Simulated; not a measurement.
# Molecular dynamics of GeH$_{2}$BrF$_{3}$ (part 1 of 5)

GeH$_{2}$BrF$_{3}$, computed with RKS B3LYP/def2-SVP.

It belongs to a series of runs on one base structure; here: dynamics from the highest image of the converged band.

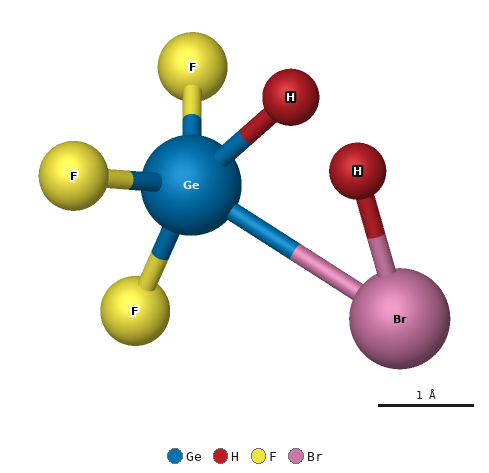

Figure 1. The structure as given in the input (ball-and-stick view, seen at a tilt). Sticks mark near contacts. Bond lengths as drawn: Br–Ge 2.65 Å, Br–H 1.70 Å, F–Ge 1.73 Å and Ge–H 1.71 Å.

The input
```yaml
crystal:
  periodic: [false, false, false]
  atoms:
    - { symbol: Ge, position_ang: [0.095894, -0.4772, -0.139563] }
    - { symbol: H, position_ang: [0.78194, 0.727022, 0.86915] }
    - { symbol: F, position_ang: [-0.995873, -1.231638, -1.244665] }
    - { symbol: F, position_ang: [-0.045133, -1.544512, 1.209066] }
    - { symbol: F, position_ang: [1.560832, -0.565963, -1.047476] }
    - { symbol: H, position_ang: [0.011226, 1.391369, 0.613075] }
    - { symbol: Br, position_ang: [-1.408886, 1.701022, -0.259585] }
basis:
  gaussian: { orbitals: def2-SVP }
hamiltonian:
  xc: b3lyp
md:
  timestep: 0.5
  n_steps: 200
  ensemble: nve
  temperature: 300.0
  initial_velocities: maxwell_boltzmann
  seed: 5837
```

Run as:
```bash
dft run input.yaml --threads 2 --pin off --max-ram 3072MiB --backend cpu --events-out ev --progress --plain --runs-dir out
```

What the program printed
```
Engine: dft, x86_64-unknown-linux-gnu
Functional definition: B3LYP
  parameter a0 = 0.2
  parameter ax = 0.72
  parameter ac = 0.81
  exchange = (1 - a0 - ax)*slater_x + ax*b88_x + a0*exact_x
  correlation = (1 - ac)*vwn_rpa_c + ac*lyp_c
1191 factors; integrals over basis functions are off by at most 3.0e-4 eV
mean field evaluation 1: about -134723.5052 eV, gradient 5.7e1 eV
mean field evaluation 2: about -134711.0265 eV, gradient 1.1e2 eV
mean field evaluation 4: about -134728.5024 eV, gradient 2.7e0 eV
mean field evaluation 8: about -134728.5268 eV, gradient 4.5e-2 eV
mean field -134728.52682157 eV, -4951.1820384172 hartree, gradient 3.7e-5 eV, S^2 0.000000; 0 other end points of the search recorded, 0 dependent functions left out
the calculation of the forces begins
reference -134728.52704357 eV, -4951.1820465756 hartree; 48, 48 occupied and 68, 68 virtual orbitals, 1191 factors
md step     0: t =     0.00 fs  T =   300.0 K  F+E_penalty+E_count = -134728.52682157 eV  E_kin = 0.193890 eV  conserved = -134728.33293157 eV  (26 SCF iters)
these checks for a lower state are left out or cut short: starts, cluster_reference, orbital_swaps, neighbouring_geometries, increment
1191 factors; integrals over basis functions are off by at most 3.0e-4 eV
mean field evaluation 16: about -134728.5143 eV, gradient 5.4e-1 eV
mean field -134728.52593514 eV, -4951.1820058417 hartree, gradient 8.6e-5 eV, S^2 0.000000; 0 other end points of the search recorded, 0 dependent functions left out
the calculation of the forces begins
reference -134728.52615697 eV, -4951.1820139935 hartree; 48, 48 occupied and 68, 68 virtual orbitals, 1191 factors
md step     1: t =     0.50 fs  T =   298.6 K  F+E_penalty+E_count = -134728.52593514 eV  E_kin = 0.193002 eV  conserved = -134728.33293315 eV  (28 SCF iters)
[... from here on the SCF iterations and repeated set-up lines of each step are left out, up to the last step ...]
md step     2: t =     1.00 fs  T =   295.0 K  F+E_penalty+E_count = -134728.52355867 eV  E_kin = 0.190629 eV  conserved = -134728.33293010 eV  (28 SCF iters)
md step     3: t =     1.50 fs  T =   289.1 K  F+E_penalty+E_count = -134728.51975863 eV  E_kin = 0.186836 eV  conserved = -134728.33292230 eV  (28 SCF iters)
md step     4: t =     2.00 fs  T =   281.2 K  F+E_penalty+E_count = -134728.51467739 eV  E_kin = 0.181767 eV  conserved = -134728.33291001 eV  (28 SCF iters)
md step     5: t =     2.50 fs  T =   271.8 K  F+E_penalty+E_count = -134728.50852913 eV  E_kin = 0.175636 eV  conserved = -134728.33289361 eV  (28 SCF iters)
md step     6: t =     3.00 fs  T =   261.0 K  F+E_penalty+E_count = -134728.50159066 eV  E_kin = 0.168716 eV  conserved = -134728.33287416 eV  (28 SCF iters)
md step     7: t =     3.50 fs  T =   249.6 K  F+E_penalty+E_count = -134728.49418544 eV  E_kin = 0.161332 eV  conserved = -134728.33285323 eV  (25 SCF iters)
md step     8: t =     4.00 fs  T =   238.0 K  F+E_penalty+E_count = -134728.48666186 eV  E_kin = 0.153830 eV  conserved = -134728.33283175 eV  (25 SCF iters)
md step     9: t =     4.50 fs  T =   226.8 K  F+E_penalty+E_count = -134728.47937124 eV  E_kin = 0.146560 eV  conserved = -134728.33281150 eV  (25 SCF iters)
md step    10: t =     5.00 fs  T =   216.4 K  F+E_penalty+E_count = -134728.47264325 eV  E_kin = 0.139849 eV  conserved = -134728.33279394 eV  (25 SCF iters)
md step    11: t =     5.50 fs  T =   207.3 K  F+E_penalty+E_count = -134728.46676467 eV  E_kin = 0.133985 eV  conserved = -134728.33277981 eV  (25 SCF iters)
md step    12: t =     6.00 fs  T =   199.9 K  F+E_penalty+E_count = -134728.46196462 eV  E_kin = 0.129195 eV  conserved = -134728.33276978 eV  (25 SCF iters)
md step    13: t =     6.50 fs  T =   194.4 K  F+E_penalty+E_count = -134728.45840608 eV  E_kin = 0.125642 eV  conserved = -134728.33276437 eV  (25 SCF iters)
md step    14: t =     7.00 fs  T =   191.0 K  F+E_penalty+E_count = -134728.45618356 eV  E_kin = 0.123421 eV  conserved = -134728.33276224 eV  (25 SCF iters)
md step    15: t =     7.50 fs  T =   189.6 K  F+E_penalty+E_count = -134728.45533270 eV  E_kin = 0.122570 eV  conserved = -134728.33276303 eV  (25 SCF iters)
md step    16: t =     8.00 fs  T =   190.4 K  F+E_penalty+E_count = -134728.45584147 eV  E_kin = 0.123076 eV  conserved = -134728.33276567 eV  (25 SCF iters)
md step    17: t =     8.50 fs  T =   193.3 K  F+E_penalty+E_count = -134728.45766776 eV  E_kin = 0.124899 eV  conserved = -134728.33276887 eV  (26 SCF iters)
md step    18: t =     9.00 fs  T =   198.0 K  F+E_penalty+E_count = -134728.46075912 eV  E_kin = 0.127988 eV  conserved = -134728.33277123 eV  (26 SCF iters)
md step    19: t =     9.50 fs  T =   204.7 K  F+E_penalty+E_count = -134728.46507376 eV  E_kin = 0.132302 eV  conserved = -134728.33277165 eV  (28 SCF iters)
md step    20: t =    10.00 fs  T =   213.3 K  F+E_penalty+E_count = -134728.47059993 eV  E_kin = 0.137832 eV  conserved = -134728.33276832 eV  (24 SCF iters)
md step    21: t =    10.50 fs  T =   223.8 K  F+E_penalty+E_count = -134728.47737758 eV  E_kin = 0.144617 eV  conserved = -134728.33276103 eV  (28 SCF iters)
md step    22: t =    11.00 fs  T =   236.4 K  F+E_penalty+E_count = -134728.48551326 eV  E_kin = 0.152765 eV  conserved = -134728.33274855 eV  (28 SCF iters)
md step    23: t =    11.50 fs  T =   251.4 K  F+E_penalty+E_count = -134728.49519593 eV  E_kin = 0.162466 eV  conserved = -134728.33272998 eV  (27 SCF iters)
md step    24: t =    12.00 fs  T =   269.2 K  F+E_penalty+E_count = -134728.50670601 eV  E_kin = 0.174001 eV  conserved = -134728.33270531 eV  (27 SCF iters)
md step    25: t =    12.50 fs  T =   290.5 K  F+E_penalty+E_count = -134728.52041430 eV  E_kin = 0.187738 eV  conserved = -134728.33267679 eV  (27 SCF iters)
md step    26: t =    13.00 fs  T =   315.8 K  F+E_penalty+E_count = -134728.53675888 eV  E_kin = 0.204111 eV  conserved = -134728.33264808 eV  (27 SCF iters)
md step    27: t =    13.50 fs  T =   345.9 K  F+E_penalty+E_count = -134728.55619082 eV  E_kin = 0.223565 eV  conserved = -134728.33262621 eV  (27 SCF iters)
md step    28: t =    14.00 fs  T =   381.3 K  F+E_penalty+E_count = -134728.57906890 eV  E_kin = 0.246444 eV  conserved = -134728.33262528 eV  (27 SCF iters)
md step    29: t =    14.50 fs  T =   422.1 K  F+E_penalty+E_count = -134728.60547858 eV  E_kin = 0.272815 eV  conserved = -134728.33266347 eV  (27 SCF iters)
md step    30: t =    15.00 fs  T =   467.6 K  F+E_penalty+E_count = -134728.63498846 eV  E_kin = 0.302227 eV  conserved = -134728.33276110 eV  (27 SCF iters)
md step    31: t =    15.50 fs  T =   516.0 K  F+E_penalty+E_count = -134728.66640239 eV  E_kin = 0.333475 eV  conserved = -134728.33292772 eV  (27 SCF iters)
md step    32: t =    16.00 fs  T =   564.1 K  F+E_penalty+E_count = -134728.69770418 eV  E_kin = 0.364567 eV  conserved = -134728.33313705 eV  (27 SCF iters)
md step    33: t =    16.50 fs  T =   608.5 K  F+E_penalty+E_count = -134728.72655251 eV  E_kin = 0.393255 eV  conserved = -134728.33329781 eV  (27 SCF iters)
md step    34: t =    17.00 fs  T =   647.4 K  F+E_penalty+E_count = -134728.75167957 eV  E_kin = 0.418416 eV  conserved = -134728.33326395 eV  (27 SCF iters)
md step    35: t =    17.50 fs  T =   683.9 K  F+E_penalty+E_count = -134728.77493312 eV  E_kin = 0.441996 eV  conserved = -134728.33293720 eV  (27 SCF iters)
md step    36: t =    18.00 fs  T =   727.1 K  F+E_penalty+E_count = -134728.80234829 eV  E_kin = 0.469900 eV  conserved = -134728.33244795 eV  (27 SCF iters)
md step    37: t =    18.50 fs  T =   788.5 K  F+E_penalty+E_count = -134728.84181214 eV  E_kin = 0.509625 eV  conserved = -134728.33218738 eV  (27 SCF iters)
md step    38: t =    19.00 fs  T =   873.9 K  F+E_penalty+E_count = -134728.89728511 eV  E_kin = 0.564818 eV  conserved = -134728.33246697 eV  (27 SCF iters)
md step    39: t =    19.50 fs  T =   976.8 K  F+E_penalty+E_count = -134728.96445045 eV  E_kin = 0.631306 eV  conserved = -134728.33314489 eV  (28 SCF iters)
md step    40: t =    20.00 fs  T =  1081.7 K  F+E_penalty+E_count = -134729.03287070 eV  E_kin = 0.699117 eV  conserved = -134728.33375333 eV  (29 SCF iters)
md step    41: t =    20.50 fs  T =  1174.3 K  F+E_penalty+E_count = -134729.09288781 eV  E_kin = 0.758938 eV  conserved = -134728.33395014 eV  (28 SCF iters)
md step    42: t =    21.00 fs  T =  1248.9 K  F+E_penalty+E_count = -134729.14089780 eV  E_kin = 0.807166 eV  conserved = -134728.33373175 eV  (28 SCF iters)
md step    43: t =    21.50 fs  T =  1309.7 K  F+E_penalty+E_count = -134729.17974721 eV  E_kin = 0.846448 eV  conserved = -134728.33329952 eV  (28 SCF iters)
md step    44: t =    22.00 fs  T =  1366.2 K  F+E_penalty+E_count = -134729.21583469 eV  E_kin = 0.882956 eV  conserved = -134728.33287864 eV  (30 SCF iters)
md step    45: t =    22.50 fs  T =  1428.1 K  F+E_penalty+E_count = -134729.25559754 eV  E_kin = 0.922963 eV  conserved = -134728.33263436 eV  (30 SCF iters)
md step    46: t =    23.00 fs  T =  1501.1 K  F+E_penalty+E_count = -134729.30280535 eV  E_kin = 0.970140 eV  conserved = -134728.33266491 eV  (27 SCF iters)
md step    47: t =    23.50 fs  T =  1584.3 K  F+E_penalty+E_count = -134729.35695615 eV  E_kin = 1.023958 eV  conserved = -134728.33299815 eV  (27 SCF iters)
md step    48: t =    24.00 fs  T =  1670.0 K  F+E_penalty+E_count = -134729.41289367 eV  E_kin = 1.079331 eV  conserved = -134728.33356248 eV  (27 SCF iters)
md step    49: t =    24.50 fs  T =  1745.3 K  F+E_penalty+E_count = -134729.46212231 eV  E_kin = 1.127991 eV  conserved = -134728.33413137 eV  (27 SCF iters)
md step    50: t =    25.00 fs  T =  1798.2 K  F+E_penalty+E_count = -134729.49651742 eV  E_kin = 1.162189 eV  conserved = -134728.33432812 eV  (27 SCF iters)
md step    51: t =    25.50 fs  T =  1826.1 K  F+E_penalty+E_count = -134729.51403667 eV  E_kin = 1.180194 eV  conserved = -134728.33384224 eV  (27 SCF iters)
md step    52: t =    26.00 fs  T =  1841.2 K  F+E_penalty+E_count = -134729.52286373 eV  E_kin = 1.189992 eV  conserved = -134728.33287213 eV  (27 SCF iters)
md step    53: t =    26.50 fs  T =  1865.3 K  F+E_penalty+E_count = -134729.53780454 eV  E_kin = 1.205569 eV  conserved = -134728.33223554 eV  (28 SCF iters)
md step    54: t =    27.00 fs  T =  1911.9 K  F+E_penalty+E_count = -134729.56821401 eV  E_kin = 1.235640 eV  conserved = -134728.33257441 eV  (28 SCF iters)
md step    55: t =    27.50 fs  T =  1973.5 K  F+E_penalty+E_count = -134729.60897101 eV  E_kin = 1.275447 eV  conserved = -134728.33352443 eV  (28 SCF iters)
md step    56: t =    28.00 fs  T =  2029.1 K  F+E_penalty+E_count = -134729.64561531 eV  E_kin = 1.311419 eV  conserved = -134728.33419602 eV  (28 SCF iters)
md step    57: t =    28.50 fs  T =  2062.6 K  F+E_penalty+E_count = -134729.66724476 eV  E_kin = 1.333081 eV  conserved = -134728.33416389 eV  (28 SCF iters)
md step    58: t =    29.00 fs  T =  2073.0 K  F+E_penalty+E_count = -134729.67338802 eV  E_kin = 1.339767 eV  conserved = -134728.33362105 eV  (28 SCF iters)
md step    59: t =    29.50 fs  T =  2071.4 K  F+E_penalty+E_count = -134729.67172011 eV  E_kin = 1.338755 eV  conserved = -134728.33296465 eV  (28 SCF iters)
md step    60: t =    30.00 fs  T =  2072.8 K  F+E_penalty+E_count = -134729.67214813 eV  E_kin = 1.339655 eV  conserved = -134728.33249309 eV  (28 SCF iters)
md step    61: t =    30.50 fs  T =  2088.2 K  F+E_penalty+E_count = -134729.68197403 eV  E_kin = 1.349620 eV  conserved = -134728.33235366 eV  (28 SCF iters)
md step    62: t =    31.00 fs  T =  2120.9 K  F+E_penalty+E_count = -134729.70334218 eV  E_kin = 1.370761 eV  conserved = -134728.33258157 eV  (28 SCF iters)
md step    63: t =    31.50 fs  T =  2165.4 K  F+E_penalty+E_count = -134729.73261528 eV  E_kin = 1.399501 eV  conserved = -134728.33311457 eV  (28 SCF iters)
md step    64: t =    32.00 fs  T =  2209.1 K  F+E_penalty+E_count = -134729.76150129 eV  E_kin = 1.427743 eV  conserved = -134728.33375875 eV  (28 SCF iters)
md step    65: t =    32.50 fs  T =  2237.7 K  F+E_penalty+E_count = -134729.78035957 eV  E_kin = 1.446203 eV  conserved = -134728.33415685 eV  (28 SCF iters)
md step    66: t =    33.00 fs  T =  2243.4 K  F+E_penalty+E_count = -134729.78385101 eV  E_kin = 1.449938 eV  conserved = -134728.33391254 eV  (28 SCF iters)
md step    67: t =    33.50 fs  T =  2233.6 K  F+E_penalty+E_count = -134729.77659839 eV  E_kin = 1.443595 eV  conserved = -134728.33300322 eV  (30 SCF iters)
md step    68: t =    34.00 fs  T =  2229.1 K  F+E_penalty+E_count = -134729.77278841 eV  E_kin = 1.440673 eV  conserved = -134728.33211588 eV  (31 SCF iters)
md step    69: t =    34.50 fs  T =  2249.0 K  F+E_penalty+E_count = -134729.78567834 eV  E_kin = 1.453553 eV  conserved = -134728.33212568 eV  (28 SCF iters)
md step    70: t =    35.00 fs  T =  2293.2 K  F+E_penalty+E_count = -134729.81510976 eV  E_kin = 1.482089 eV  conserved = -134728.33302054 eV  (28 SCF iters)
md step    71: t =    35.50 fs  T =  2342.2 K  F+E_penalty+E_count = -134729.84768051 eV  E_kin = 1.513765 eV  conserved = -134728.33391577 eV  (32 SCF iters)
md step    72: t =    36.00 fs  T =  2375.4 K  F+E_penalty+E_count = -134729.86937500 eV  E_kin = 1.535238 eV  conserved = -134728.33413699 eV  (32 SCF iters)
md step    73: t =    36.50 fs  T =  2386.2 K  F+E_penalty+E_count = -134729.87590585 eV  E_kin = 1.542188 eV  conserved = -134728.33371756 eV  (33 SCF iters)
md step    74: t =    37.00 fs  T =  2382.6 K  F+E_penalty+E_count = -134729.87293994 eV  E_kin = 1.539884 eV  conserved = -134728.33305581 eV  (32 SCF iters)
md step    75: t =    37.50 fs  T =  2379.5 K  F+E_penalty+E_count = -134729.87037437 eV  E_kin = 1.537863 eV  conserved = -134728.33251105 eV  (32 SCF iters)
md step    76: t =    38.00 fs  T =  2389.6 K  F+E_penalty+E_count = -134729.87665148 eV  E_kin = 1.544372 eV  conserved = -134728.33227989 eV  (28 SCF iters)
md step    77: t =    38.50 fs  T =  2418.4 K  F+E_penalty+E_count = -134729.89541353 eV  E_kin = 1.562988 eV  conserved = -134728.33242594 eV  (27 SCF iters)
md step    78: t =    39.00 fs  T =  2462.4 K  F+E_penalty+E_count = -134729.92435905 eV  E_kin = 1.591448 eV  conserved = -134728.33291130 eV  (28 SCF iters)
md step    79: t =    39.50 fs  T =  2510.2 K  F+E_penalty+E_count = -134729.95592495 eV  E_kin = 1.622349 eV  conserved = -134728.33357579 eV  (32 SCF iters)
md step    80: t =    40.00 fs  T =  2546.7 K  F+E_penalty+E_count = -134729.98005510 eV  E_kin = 1.645958 eV  conserved = -134728.33409683 eV  (31 SCF iters)
md step    81: t =    40.50 fs  T =  2561.3 K  F+E_penalty+E_count = -134729.98941974 eV  E_kin = 1.655365 eV  conserved = -134728.33405425 eV  (33 SCF iters)
md step    82: t =    41.00 fs  T =  2556.6 K  F+E_penalty+E_count = -134729.98562320 eV  E_kin = 1.652345 eV  conserved = -134728.33327807 eV  (33 SCF iters)
md step    83: t =    41.50 fs  T =  2551.1 K  F+E_penalty+E_count = -134729.98105482 eV  E_kin = 1.648770 eV  conserved = -134728.33228462 eV  (32 SCF iters)
md step    84: t =    42.00 fs  T =  2566.4 K  F+E_penalty+E_count = -134729.99068351 eV  E_kin = 1.658661 eV  conserved = -134728.33202277 eV  (28 SCF iters)
md step    85: t =    42.50 fs  T =  2608.1 K  F+E_penalty+E_count = -134730.01837534 eV  E_kin = 1.685601 eV  conserved = -134728.33277398 eV  (27 SCF iters)
md step    86: t =    43.00 fs  T =  2660.0 K  F+E_penalty+E_count = -134730.05295723 eV  E_kin = 1.719186 eV  conserved = -134728.33377151 eV  (33 SCF iters)
md step    87: t =    43.50 fs  T =  2699.8 K  F+E_penalty+E_count = -134730.07906324 eV  E_kin = 1.744877 eV  conserved = -134728.33418606 eV  (32 SCF iters)
md step    88: t =    44.00 fs  T =  2716.4 K  F+E_penalty+E_count = -134730.08951488 eV  E_kin = 1.755625 eV  conserved = -134728.33389022 eV  (32 SCF iters)
md step    89: t =    44.50 fs  T =  2715.1 K  F+E_penalty+E_count = -134730.08798679 eV  E_kin = 1.754742 eV  conserved = -134728.33324471 eV  (32 SCF iters)
md step    90: t =    45.00 fs  T =  2709.8 K  F+E_penalty+E_count = -134730.08400881 eV  E_kin = 1.751364 eV  conserved = -134728.33264517 eV  (32 SCF iters)
md step    91: t =    45.50 fs  T =  2714.7 K  F+E_penalty+E_count = -134730.08682745 eV  E_kin = 1.754499 eV  conserved = -134728.33232864 eV  (26 SCF iters)
md step    92: t =    46.00 fs  T =  2737.2 K  F+E_penalty+E_count = -134730.10142639 eV  E_kin = 1.769040 eV  conserved = -134728.33238591 eV  (28 SCF iters)
md step    93: t =    46.50 fs  T =  2776.0 K  F+E_penalty+E_count = -134730.12690653 eV  E_kin = 1.794104 eV  conserved = -134728.33280289 eV  (27 SCF iters)
md step    94: t =    47.00 fs  T =  2821.1 K  F+E_penalty+E_count = -134730.15674323 eV  E_kin = 1.823291 eV  conserved = -134728.33345251 eV  (33 SCF iters)
md step    95: t =    47.50 fs  T =  2857.8 K  F+E_penalty+E_count = -134730.18102655 eV  E_kin = 1.846980 eV  conserved = -134728.33404691 eV  (32 SCF iters)
md step    96: t =    48.00 fs  T =  2873.3 K  F+E_penalty+E_count = -134730.19118147 eV  E_kin = 1.857015 eV  conserved = -134728.33416622 eV  (32 SCF iters)
md step    97: t =    48.50 fs  T =  2866.8 K  F+E_penalty+E_count = -134730.18632738 eV  E_kin = 1.852791 eV  conserved = -134728.33353639 eV  (32 SCF iters)
md step    98: t =    49.00 fs  T =  2853.6 K  F+E_penalty+E_count = -134730.17677908 eV  E_kin = 1.844275 eV  conserved = -134728.33250372 eV  (33 SCF iters)
md step    99: t =    49.50 fs  T =  2856.6 K  F+E_penalty+E_count = -134730.17822089 eV  E_kin = 1.846213 eV  conserved = -134728.33200743 eV  (26 SCF iters)
md step   100: t =    50.00 fs  T =  2886.3 K  F+E_penalty+E_count = -134730.19800594 eV  E_kin = 1.865436 eV  conserved = -134728.33257017 eV  (26 SCF iters)
md step   101: t =    50.50 fs  T =  2930.8 K  F+E_penalty+E_count = -134730.22780642 eV  E_kin = 1.894202 eV  conserved = -134728.33360423 eV  (29 SCF iters)
md step   102: t =    51.00 fs  T =  2967.2 K  F+E_penalty+E_count = -134730.25187845 eV  E_kin = 1.917690 eV  conserved = -134728.33418835 eV  (32 SCF iters)
md step   103: t =    51.50 fs  T =  2980.9 K  F+E_penalty+E_count = -134730.26057792 eV  E_kin = 1.926551 eV  conserved = -134728.33402740 eV  (32 SCF iters)
md step   104: t =    52.00 fs  T =  2973.9 K  F+E_penalty+E_count = -134730.25545437 eV  E_kin = 1.922036 eV  conserved = -134728.33341886 eV  (32 SCF iters)
md step   105: t =    52.50 fs  T =  2959.3 K  F+E_penalty+E_count = -134730.24535175 eV  E_kin = 1.912572 eV  conserved = -134728.33277927 eV  (32 SCF iters)
md step   106: t =    53.00 fs  T =  2951.7 K  F+E_penalty+E_count = -134730.24006532 eV  E_kin = 1.907680 eV  conserved = -134728.33238531 eV  (26 SCF iters)
md step   107: t =    53.50 fs  T =  2960.6 K  F+E_penalty+E_count = -134730.24577830 eV  E_kin = 1.913422 eV  conserved = -134728.33235631 eV  (26 SCF iters)
md step   108: t =    54.00 fs  T =  2986.6 K  F+E_penalty+E_count = -134730.26295712 eV  E_kin = 1.930257 eV  conserved = -134728.33269988 eV  (26 SCF iters)
md step   109: t =    54.50 fs  T =  3021.7 K  F+E_penalty+E_count = -134730.28621201 eV  E_kin = 1.952895 eV  conserved = -134728.33331664 eV  (32 SCF iters)
md step   110: t =    55.00 fs  T =  3051.4 K  F+E_penalty+E_count = -134730.30606654 eV  E_kin = 1.972110 eV  conserved = -134728.33395653 eV  (31 SCF iters)
md step   111: t =    55.50 fs  T =  3061.9 K  F+E_penalty+E_count = -134730.31313124 eV  E_kin = 1.978917 eV  conserved = -134728.33421450 eV  (31 SCF iters)
md step   112: t =    56.00 fs  T =  3049.1 K  F+E_penalty+E_count = -134730.30434781 eV  E_kin = 1.970602 eV  conserved = -134728.33374570 eV  (32 SCF iters)
md step   113: t =    56.50 fs  T =  3024.9 K  F+E_penalty+E_count = -134730.28769679 eV  E_kin = 1.954966 eV  conserved = -134728.33273100 eV  (32 SCF iters)
```

Timing: the B3LYP/def2-SVP dynamics run behind this (7 atoms in its input) took 9.9 min of wall time on 2 threads of Intel Xeon Platinum 8488C (Sapphire Rapids), with a peak memory of 0.32 GiB. The host was shared, so the time is rough. The program was a development build.
